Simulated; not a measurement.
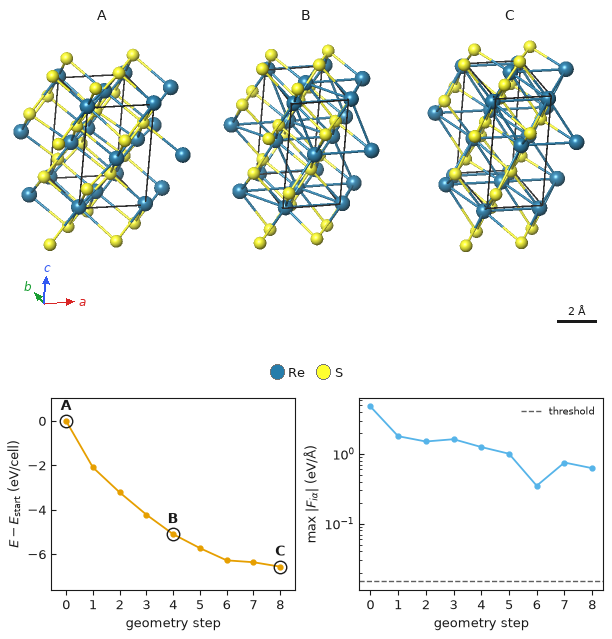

Frames of a relaxation of solid ReS (built on the rock salt_225 type) (coarse preliminary run), marked on the history of the run. Style: ball-and-stick. Shown: the cell of the calculation, reduced to other axes, slightly off an axis. Lengths and directions refer to the drawn axes.

The calculation used DFT PBE, scalar-relativistic, plane waves, PAW. Set-up: plane-wave cutoff 420 eV; k-point mesh 6 × 4 × 4; occupations gaussian; smearing width 0.1 eV; collinear spin; cell and atoms relaxed; force threshold 0.015 eV/Å; at most 120 steps.

**Describe the path.**

The run was cut off at its time limit before the relaxation converged, so the last structure is only a point on the way. The largest move relative to the cell is that of a Re atom, 0.70 Å along [0 −1 3]. Largest moves by element: Re 0.70 Å, S 0.55 Å. The volume changes by +0.8 %, with a 3.508 → 2.945 Å (−16.0 %), b 5.998 → 6.610 Å (+10.2 %), c 6.107 → 6.602 Å (+8.1 %), α 107.0° → 105.4°, β 90.5° → 90.9°, γ 90.8° → 89.2°. Near-neighbour distances that change, for instance: Re–Re 3.618 → 2.752 Å, Re–Re 3.542 → 2.777 Å, Re–Re 3.497 → 2.787 Å, Re–Re 3.473 → 2.771 Å. New near contacts form: Re–Re (3.36 → 2.78 Å), Re–Re (3.42 → 2.78 Å), Re–Re (3.47 → 2.77 Å), Re–Re (3.50 → 2.79 Å). Bond angles that change, for instance: S–Re–S 179.2° → 134.7°, S–Re–S 176.7° → 135.0°, S–Re–S 178.3° → 137.0°. The space group stays P1 (No. 1). After 8 geometry steps the energy has fallen by 6.556 eV per cell of the calculation. Largest force component: 4.8 eV/Å at the start, 0.62 eV/Å at the end. Pressure: 0.41 GPa at the start and −1.49 GPa at the end. The program noted that the starting moments weren't kept. Cost: 26 min on 1 thread of Arm Neoverse N1, with other jobs on the host, peak memory 0.68 GiB. From step 0 to 4: an S atom moves most (0.48 Å), volume −7.5 %, energy −5.092 eV per cell of the calculation. From step 4 to 8: a Re atom moves most (0.44 Å), volume +9.0 %, energy −1.463 eV per cell of the calculation.

```tsv
step	E − E(0), meV/atom	largest force component, eV/Å	pressure, GPa	volume, Å³/atom
0	0.00	4.7710	0.41	15.356
1	-260.78	1.7918	-2.27	15.083
2	-401.32	1.5040	1.00	14.682
3	-526.84	1.6215	-0.07	14.488
4	-636.53	1.2524	0.82	14.199
5	-715.02	1.0049	4.16	13.847
6	-783.83	0.3493	3.25	14.234
7	-794.42	0.7515	-5.04	15.270
8	-819.46	0.6239	-1.49	15.483
```
